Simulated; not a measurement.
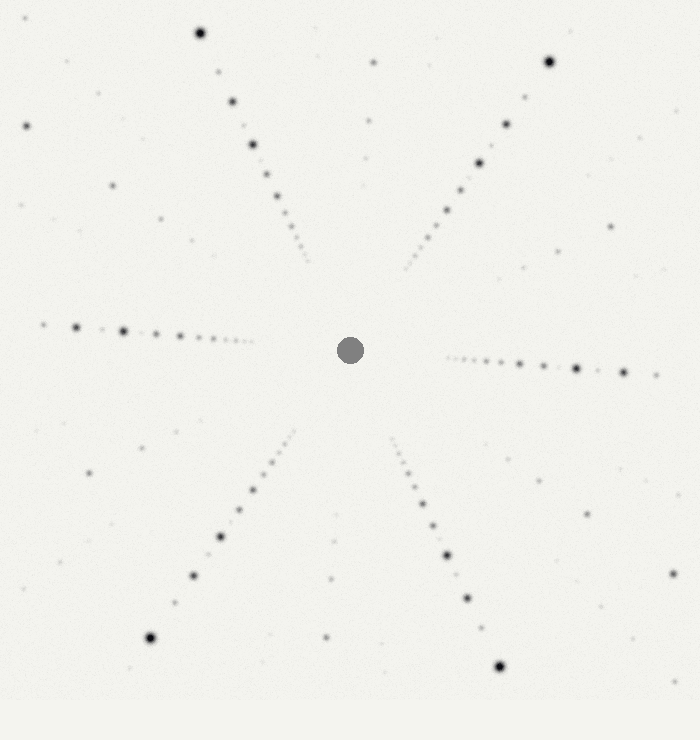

Simulated back-reflection Laue pattern (white X-rays, 0.45 to 2.2 Å, flat plate covering ±45° about the beam, kinematic intensities, seen from the source).

**Which symmetry elements lie along the beam?**

6mm: a sixfold axis with mirror lines.

The crystal is Cr, space group P6_3/mmc (No. 194), a = 2.48 Å, c = 4.46 Å (hexagonal axes). Structure: the geometry relaxed at fixed volume with DFT PBE, spin-orbit coupling, plane waves, PAW; the starting structure was generated, so it need not be a known form of this composition.

**Which direction points towards the source?**

[001] or one equivalent to it by a rotation of the Laue group. In Laue class 6/mmm no other family of directions with a member of indices 0 and ±1 has this symmetry.

The PBE fixed-volume relaxation with spin-orbit coupling behind this (2 atoms in its input) needed 71 s of wall time on 4 threads (processor not recorded). The program was a development build.
